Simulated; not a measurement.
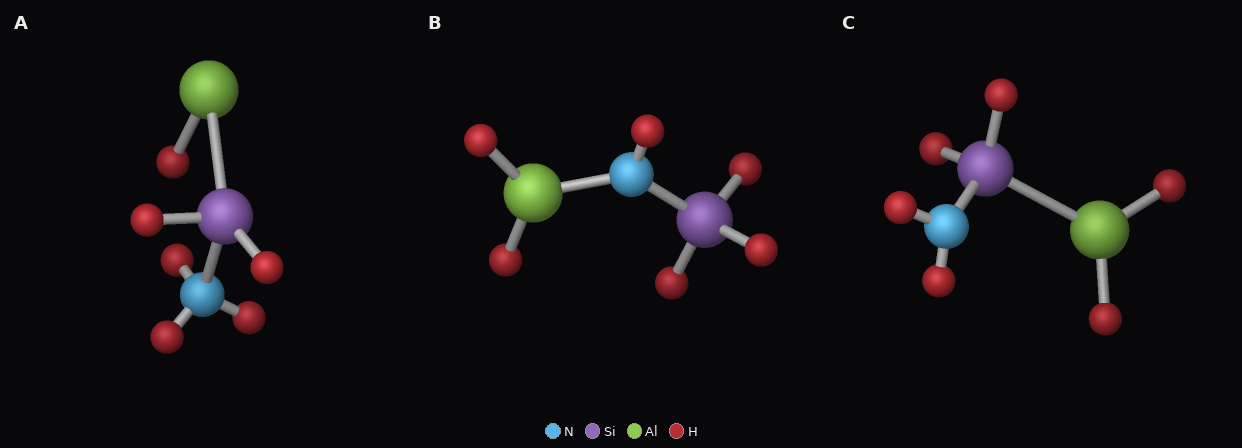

3 stationary structures of one formula. Geometries: PBE-D4/def2-SVP. Electronic energies: PBE-D4/def2-SVP, without zero-point energy. No frequency run is at hand to confirm each as a minimum. Each is one conformer, not always the lowest.

Question: Which is lowest in energy, and by how much?

Answer: B is lowest; C lies 1.089 eV above it, A lies 2.303 eV above it.

Cost: 3 timed runs behind this (inputs of 9 atoms) took 18 to 38 s of wall time each, on 2 threads of Arm Neoverse V1. The hosts were shared, so the times are rough. The program was a development build.
